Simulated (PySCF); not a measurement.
# Geometry relaxation, with input and output: SiNH5

- system: SiNH5
- method: RKS PBE0-D4/def2-TZVP, density fitting (PySCF 2.14.0)

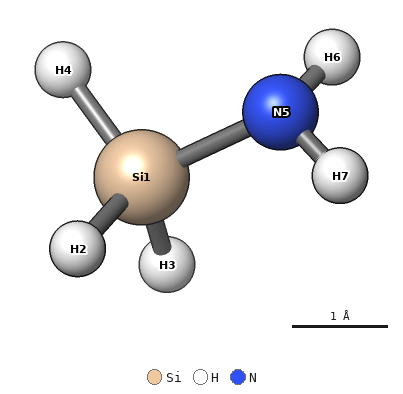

Fig. 1: The starting structure (ball-and-stick view, seen at a tilt; atoms are numbered from 1 in the order of the input).

Summary

```tsv
quantity	value
outcome	converged
total energy	−9445.3261 eV
largest force (length of the vector) at the end	0.001 eV/Å
hardware	4 threads of Arm Neoverse V2, 23 GiB of memory available, shared host
wall time	19 s (CPU time 66 s)
peak memory	0.94 GiB
```

The input
```python
import json, numpy as np
from pyscf import gto, scf, dft, mp, cc
EV, BOHR = 27.211386245988, 0.529177210903
mol = gto.M(atom="""
Si -0.604156 0.773104 -1.032183
H 0.107680 -0.365389 -1.655280
H -0.644664 1.909689 -1.992374
H -1.989233 0.408868 -0.654668
N 0.248623 1.157256 0.453964
H -0.160425 1.900594 1.006755
H 1.236208 1.353306 0.344952
""", basis="def2-tzvp", charge=0, spin=0, max_memory=8670, verbose=0)
def mean_field(mol, dm=None):
    mf = dft.RKS(mol, xc="pbe0").density_fit()
    mf.conv_tol = 1e-9; mf.grids.level = 4
    mf.kernel(dm0=dm)
    if not mf.converged: mf = mf.newton().run(mf.mo_coeff, mf.mo_occ)
    assert mf.converged
    return mf
def d4(mol):
    from pyscf.dispersion.dftd4 import DFTD4Dispersion
    real = gto.M(atom=[(mol.atom_pure_symbol(i), mol.atom_coord(i)) for i in range(7)], unit='B', charge=mol.charge, spin=None, basis='def2-svp', verbose=0)
    r = DFTD4Dispersion(real, xc="pbe0", atm=True).get_dispersion(grad=True); return r["energy"], r["gradient"]
def energy_and_gradient(mol, dm=None):
    mf = mean_field(mol, dm); e, g = d4(mol)
    return mf, (mf.e_tot + e) * EV, (mf.nuc_grad_method().kernel()[:7] + g) * EV / BOHR
out = {}
# rational-function steps on a BFGS-updated Hessian; the first Hessian (eV/A^2) comes from GFN2-xTB
H = np.load("h0.npy"); x = mol.atom_coords(unit="A").ravel(); dm = old = None; trust = 0.2; steps = []
for it in range(90):
    mol.set_geom_(x.reshape(-1, 3), unit="A"); mf, e, g = energy_and_gradient(mol, dm); g = g.ravel(); dm = mf.make_rdm1()
    print(f"relax step {it + 1}: E = {e:.6f} eV, largest force component {abs(g).max():.4f} eV/A", flush=True); steps.append([e, x.reshape(-1, 3).tolist(), (-g).reshape(-1, 3).tolist()])
    if abs(g).max() < 0.008: out['converged'] = True; break
    if old is not None:
        s, z = x - old[0], g - old[1]
        if s @ z > 1e-8: H = H + np.outer(z, z) / (s @ z) - np.outer(H @ s, H @ s) / (s @ H @ s)
        trust = max(0.03, trust / 2) if e > old[2] + 1e-4 else min(0.35, trust * 1.3)
    w, V = np.linalg.eigh(H); w = np.maximum(abs(w), 0.08); f = V.T @ g; M = np.diag(np.append(w, 0.0)); M[-1, :-1] = M[:-1, -1] = f
    dx = V @ (-f / (w - np.linalg.eigvalsh(M)[0])); big = np.linalg.norm(dx.reshape(-1, 3), axis=1).max(); dx *= min(1, trust / big)
    old = (x, g, e); x = x + dx
out.update(energy=e, forces=steps[-1][2], positions=steps[-1][1], steps=steps)
out['s2'] = mf.spin_square()[0]; out['nelec'] = mol.nelec
print(f"Total energy {out['energy']:.6f} eV, <S^2> {out['s2']:.4f}")
json.dump(out, open("out.json", "w"), default=float)
```

Command:
```bash
OMP_NUM_THREADS=4 python run.py
```

What the program printed
```
relax step 1: E = -9445.298598 eV, largest force component 0.7620 eV/A
relax step 2: E = -9445.321956 eV, largest force component 0.2118 eV/A
relax step 3: E = -9445.324991 eV, largest force component 0.1077 eV/A
relax step 4: E = -9445.325905 eV, largest force component 0.0842 eV/A
relax step 5: E = -9445.325754 eV, largest force component 0.1672 eV/A
relax step 6: E = -9445.326059 eV, largest force component 0.0374 eV/A
relax step 7: E = -9445.326057 eV, largest force component 0.0288 eV/A
relax step 8: E = -9445.326085 eV, largest force component 0.0006 eV/A
```

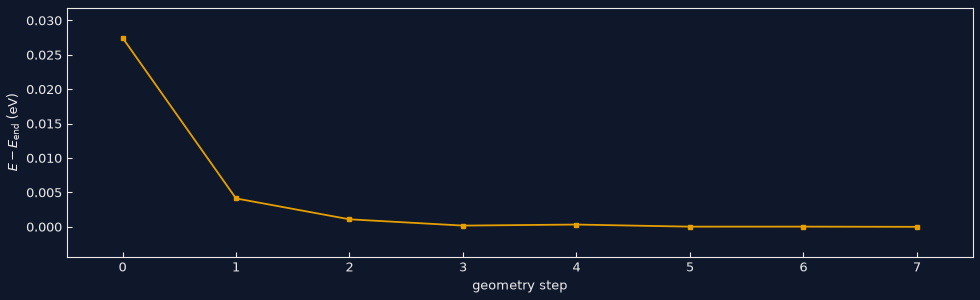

Fig. 2: Progress of the relaxation, step by step (the first geometry is step 0 here and step 1 in the log).

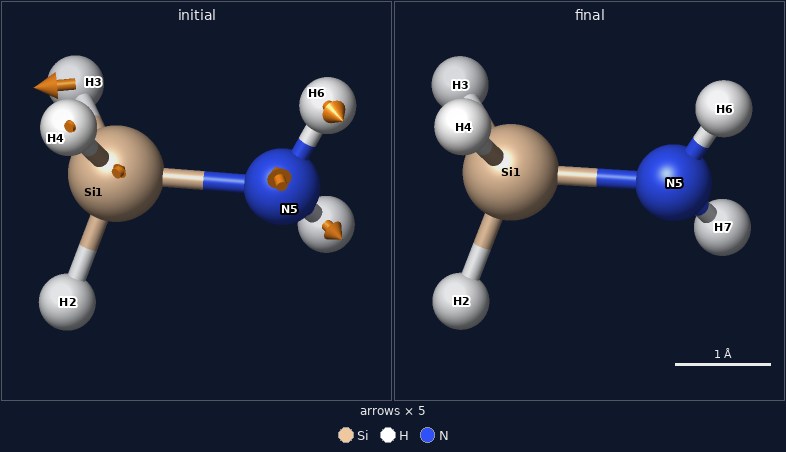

Fig. 3: Before (left) and after (right) the relaxation, at one scale (ball-and-stick view, seen at a tilt). The orange arrows give the displacements, magnified 5 times. The energy falls by 0.027 eV in 7 geometry steps. The largest force component goes from 0.76 to 0.00064 eV/Å. H3 moves most after the best rigid fit: 0.089 Å. Largest moves by element: H 0.089 Å, N 0.069 Å, Si 0.029 Å. Among the contacts that change: Si1–N5 1.756 → 1.720 Å, Si1–H3 1.488 → 1.494 Å, Si1–H2 1.480 → 1.486 Å, N5–H6 1.013 → 1.007 Å. Among the angles that change: Si1–N5–H6 115.2° → 119.6°, H3–Si1–N5 113.1° → 116.0°, H6–N5–H7 108.1° → 110.7°. (Atoms are counted from 1 in the order of the input.)

```
Total energy -9445.326085 eV, <S^2> 0.0000
```

Trajectory as extended XYZ (Å, eV, eV/Å), 8 frames, from step=1 to step=8
```
7
Properties=species:S:1:pos:R:3:forces:R:3 step=1 energy=-9445.29860
Si   -0.6042    0.7731   -1.0322    0.4373   0.2588   0.7620
H     0.1077   -0.3654   -1.6553   -0.0183  -0.0561  -0.0904
H    -0.6447    1.9097   -1.9924   -0.0835  -0.0285  -0.1590
H    -1.9892    0.4089   -0.6547   -0.0726  -0.0286  -0.0645
N     0.2486    1.1573    0.4540   -0.2078   0.0347  -0.4925
H    -0.1604    1.9006    1.0068    0.0116  -0.1059   0.0044
H     1.2362    1.3533    0.3450   -0.0669  -0.0741   0.0400
7
Properties=species:S:1:pos:R:3:forces:R:3 step=2 energy=-9445.32196
Si   -0.5890    0.7966   -1.0172   -0.0868  -0.0643  -0.1464
H     0.1038   -0.3535   -1.6565    0.0046   0.0188   0.0293
H    -0.6809    1.8789   -2.0498    0.0313  -0.0199   0.0808
H    -1.9830    0.4205   -0.6618    0.0278   0.0112   0.0224
N     0.2514    1.1813    0.4372    0.0623   0.2118   0.0252
H    -0.1575    1.8792    1.0448    0.0318  -0.1068  -0.0356
H     1.2482    1.3373    0.3740   -0.0713  -0.0505   0.0242
7
Properties=species:S:1:pos:R:3:forces:R:3 step=3 energy=-9445.32499
Si   -0.5921    0.7941   -1.0222   -0.0328  -0.0213  -0.0525
H     0.1049   -0.3601   -1.6466    0.0000   0.0042   0.0032
H    -0.6783    1.8738   -2.0528   -0.0002  -0.0097   0.0067
H    -1.9825    0.4222   -0.6536    0.0014   0.0028  -0.0002
N     0.2492    1.1992    0.4234    0.0854   0.1077   0.0464
H    -0.1596    1.8819    1.0445    0.0105  -0.0524  -0.0155
H     1.2489    1.3337    0.3770   -0.0646  -0.0310   0.0116
7
Properties=species:S:1:pos:R:3:forces:R:3 step=4 energy=-9445.32590
Si   -0.5950    0.7892   -1.0227    0.0184   0.0269   0.0067
H     0.1079   -0.3681   -1.6338   -0.0026  -0.0029  -0.0047
H    -0.6961    1.8533   -2.0683   -0.0023  -0.0183   0.0087
H    -1.9799    0.4143   -0.6375   -0.0005  -0.0018   0.0019
N     0.2551    1.2243    0.4100   -0.0842   0.0242   0.0050
H    -0.1605    1.8860    1.0476    0.0219  -0.0320  -0.0230
H     1.2527    1.3521    0.3698    0.0488   0.0038   0.0051
7
Properties=species:S:1:pos:R:3:forces:R:3 step=5 energy=-9445.32575
Si   -0.5950    0.7912   -1.0258    0.0018   0.0066   0.0181
H     0.1036   -0.3767   -1.6228    0.0001   0.0041   0.0065
H    -0.6874    1.8422   -2.0840    0.0009  -0.0015   0.0016
H    -1.9834    0.4271   -0.6419   -0.0040  -0.0008  -0.0077
N     0.2470    1.2365    0.4068    0.1672  -0.0630  -0.0758
H    -0.1613    1.9005    1.0413   -0.0429   0.0635   0.0584
H     1.2520    1.3339    0.3863   -0.1235  -0.0088  -0.0013
7
Properties=species:S:1:pos:R:3:forces:R:3 step=6 energy=-9445.32606
Si   -0.5955    0.7925   -1.0258   -0.0047  -0.0132   0.0013
H     0.1053   -0.3683   -1.6332    0.0004  -0.0004  -0.0021
H    -0.6961    1.8499   -2.0757   -0.0006   0.0085  -0.0077
H    -1.9811    0.4194   -0.6402    0.0000   0.0012  -0.0005
N     0.2517    1.2300    0.4053   -0.0079   0.0312   0.0374
H    -0.1632    1.8838    1.0508    0.0108  -0.0247  -0.0252
H     1.2518    1.3465    0.3768    0.0016  -0.0025  -0.0037
7
Properties=species:S:1:pos:R:3:forces:R:3 step=7 energy=-9445.32606
Si   -0.5964    0.7890   -1.0240    0.0042   0.0110  -0.0029
H     0.1048   -0.3735   -1.6277   -0.0002   0.0000   0.0013
H    -0.6972    1.8438   -2.0783    0.0002  -0.0080   0.0065
H    -1.9820    0.4175   -0.6374    0.0003  -0.0004   0.0014
N     0.2515    1.2336    0.4057   -0.0225  -0.0235  -0.0288
H    -0.1635    1.8924    1.0440   -0.0063   0.0162   0.0185
H     1.2509    1.3512    0.3731    0.0239   0.0046   0.0037
7
Properties=species:S:1:pos:R:3:forces:R:3 step=8 energy=-9445.32609
Si   -0.5966    0.7907   -1.0256    0.0003   0.0006  -0.0003
H     0.1043   -0.3718   -1.6297   -0.0003   0.0000  -0.0001
H    -0.6963    1.8458   -2.0789    0.0002  -0.0006   0.0004
H    -1.9827    0.4196   -0.6399   -0.0001  -0.0001   0.0001
N     0.2500    1.2327    0.4049    0.0002   0.0000  -0.0006
H    -0.1649    1.8891    1.0465   -0.0003   0.0000   0.0002
H     1.2502    1.3484    0.3757   -0.0005   0.0000   0.0000
```
